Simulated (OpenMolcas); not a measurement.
**Multiconfigurational calculation for Pa⁴⁺ complex**

- system: Pa⁴⁺ with 6 ligands (F; octahedron, 2.199 Å), embedded in Cs2NaYF6 by model potentials and point charges, whose field is part of the energies.
- method: state-averaged SS-CASPT2, IPEA shift 0.25, imaginary shift 0.1 hartree, closed shells 6s 6p of the metal and the valence shells of the ligands correlated, active space 1 electron in the shell 5f, basis ANO-RCC-VDZP on the metal and ANO-RCC-VDZP on the ligands, DKH2 scalar Hamiltonian, spin-orbit coupling by RASSI with atomic mean-field integrals (OpenMolcas)

The program's output (extracts):
```
--- CASPT2 ---
Orbital specifications:
      -----------------------

      Symmetry species                           1   2
                                                ag  au
      Frozen orbitals                           23  22
      Inactive orbitals                         13  15
      Active orbitals                            0   7
      Secondary orbitals                        60  52
      Deleted orbitals                           0   0
      Number of basis functions                 96  96
Type of calculation                        SS-CASPT2
      Fock operator                              state-specific
      IPEA shift                                 0.25
      Real shift                                 0.00
      Imaginary shift                            0.10
      The input orbitals will be transformed to quasi-canonical
Reference energy:      -27776.3919601372
      E2 (Non-variational):      -1.4969481833
      Shift correction:          -0.0011453242
      E2 (Variational):          -1.4980935075
      Total energy:          -27777.8900536447
      Residual norm:              0.0000003355
      Reference weight:           0.72469
      Contributions to the CASPT2 correlation energy
      Active & Virtual Only:          0.0000000003
      One Inactive Excited:          -0.0417360492
      Two Inactive Excited:          -1.4552121345
Reference energy:      -27776.3794341795
      E2 (Non-variational):      -1.4980692727
      Shift correction:          -0.0011593732
      E2 (Variational):          -1.4992286459
      Total energy:          -27777.8786628254
      Residual norm:              0.0000007000
      Reference weight:           0.72406
      Contributions to the CASPT2 correlation energy
      Active & Virtual Only:          0.0000000003
      One Inactive Excited:          -0.0453423503
      Two Inactive Excited:          -1.4527269227
::    CASPT2 Root  1     Total energy: -27777.89005364
::    CASPT2 Root  2     Total energy: -27777.87866283
::    CASPT2 Root  3     Total energy: -27777.87862470
::    CASPT2 Root  4     Total energy: -27777.87862780
::    CASPT2 Root  5     Total energy: -27777.85363296
::    CASPT2 Root  6     Total energy: -27777.85363294
::    CASPT2 Root  7     Total energy: -27777.85349599
```

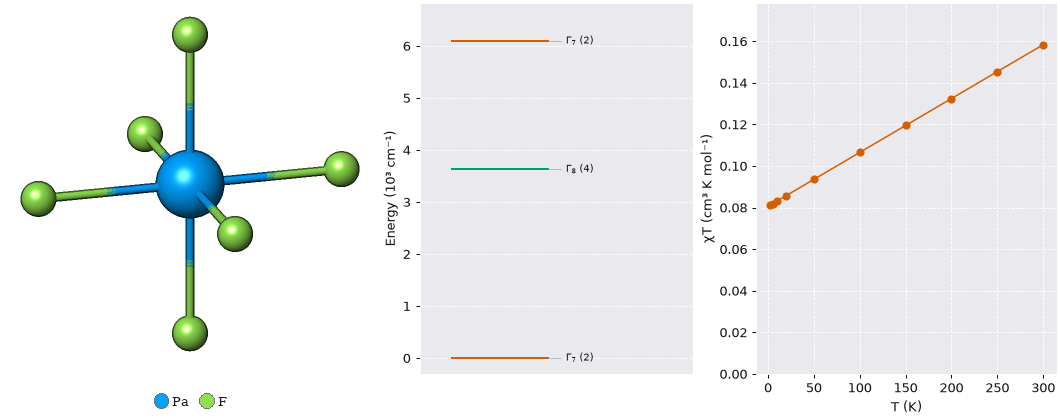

Fig. 1: Pa⁴⁺ (5f) as a dopant in Cs₂NaYF₆, a cluster with its 6 nearest F⁻ at 2.199 Å (octahedron) embedded in model potentials and point charges; the geometry was set, not optimised, and its levels and susceptibility. Labels give the representation in O, Td, D4 or D3 as the site allows (double group for half-integer spin) where it could be assigned and, in brackets, the degeneracy; spin-free states, where drawn, share the zero of the spin-orbit levels. Powder susceptibility by Van Vleck's formula. The ground level is Γ₇, a Kramers doublet, 100 % from states of spin multiplicity 2. Its principal g values are 0.93, 0.93 and 0.93, isotropic. The next level lies at 3,630 cm⁻¹ (Γ₈). The lowest J multiplet spreads over 3,630 cm⁻¹. χT is 0.0812 cm³ K mol⁻¹ at 2 K and 0.158 at 300 K, an effective moment of 1.13 μB.

Input file:
```
&GATEWAY
Basis set
Pa.ANO-RCC-VDZP.
Pa1 0.0 0.0 0.0 Angstrom
End of basis
Basis set
F.ANO-RCC-VDZP.
L1 2.199000 0.000000 0.000000 Angstrom
L2 0.000000 2.199000 0.000000 Angstrom
L3 0.000000 0.000000 2.199000 Angstrom
End of basis
Basis set
Na.EMB-AIMP.Ruiperez.7s4p.1s1p.ECP.Cs2NaYF6.
PseudoCharge
* 3 symmetry-unique lattice sites within 7.6 angstrom
End of basis
Basis set
Cs.EMB-AIMP.Ruiperez.0s.0s.ECP.Cs2NaYF6.
PseudoCharge
* 16 symmetry-unique lattice sites within 7.6 angstrom
End of basis
Basis set
F.EMB-AIMP.Ruiperez.0s.0s.ECP.Cs2NaYF6.
PseudoCharge
* 27 symmetry-unique lattice sites within 7.6 angstrom
End of basis
Basis set
Y.EMB-AIMP.Ruiperez.0s.0s.ECP.Cs2NaYF6.
PseudoCharge
* 6 symmetry-unique lattice sites within 7.6 angstrom
End of basis
Symmetry
XYZ
AngMom=0.0 0.0 0.0
AMFI
RICD
XField
1537 Angstrom 0
* Evjen-weighted lattice charges
&SEWARD
&RASSCF
FileOrb=start.orb
Symmetry=2
Spin=2
nActEl=1 0 0
Inactive=36 37
Ras2=0 7
CIRoot=7 7 1
SDav=7
CIMx=300
Iter=150 100
PrWF=0.3
OrbListing=Nothing
MaxOrb=0
LevShft=1.0
>>> COPY $Project.JobIph JOB001
&RASSI
NrOfJobIphs=1 7
1 2 3 4 5 6 7
IphNames
JOB001
EJob
SpinOrbit
DIPRint=1.0
SOCoupling=1000.0
Subsets=2
Property=9
'ANGMOM' 1 'ANGMOM' 2 'ANGMOM' 3 'MLTPL  1' 1 'MLTPL  1' 2 'MLTPL  1' 3
'AMFI' 1 'AMFI' 2 'AMFI' 3
SOProperty=3
'ANGMOM' 1 'ANGMOM' 2 'ANGMOM' 3
>>> COPY JOB001 $Project.JobIph
&CASPT2
Multistate=7 1 2 3 4 5 6 7
NoMult
Frozen=23 22
IPEA=0.25
Imaginary=0.1
MaxIter=60
WThr=0.0 0.3 0.05
PrWF=0.5
NoMix
```

The file start.orb holds starting orbitals from an earlier step. A driver script formed the levels outside the program, from RASSI's spin-orbit matrix and the CASPT2 energies (for multi-state variants, the effective Hamiltonian), averaged over the components of each term or state. The log and the time are those of the CASPT2 step.

Launched with:
```bash
OMP_NUM_THREADS=1 MOLCAS_MEM=2457 MOLCAS_PROJECT=a pymolcas a.inp > a.log  # once for each step of the input, in one work folder
```

Key numbers:

- outcome: converged
- energy of the lowest spin-free term: −27777.89005 hartree
- energy of the lowest spin-orbit level: −27777.90016 hartree
- CASPT2 correlation energy: −1.4981 hartree
- largest spread among components of a term: 30.1 cm⁻¹
- lowest reference weight: 0.724
- hardware: 1 thread of Arm Neoverse V2, 24 GiB of memory available, shared host
- wall time: 37 s
- peak memory: 1.3 GiB

Notes:

Caveats: covalent bonds, ligand orbitals missing from the active space; the geometry is set by hand, with no relaxation.
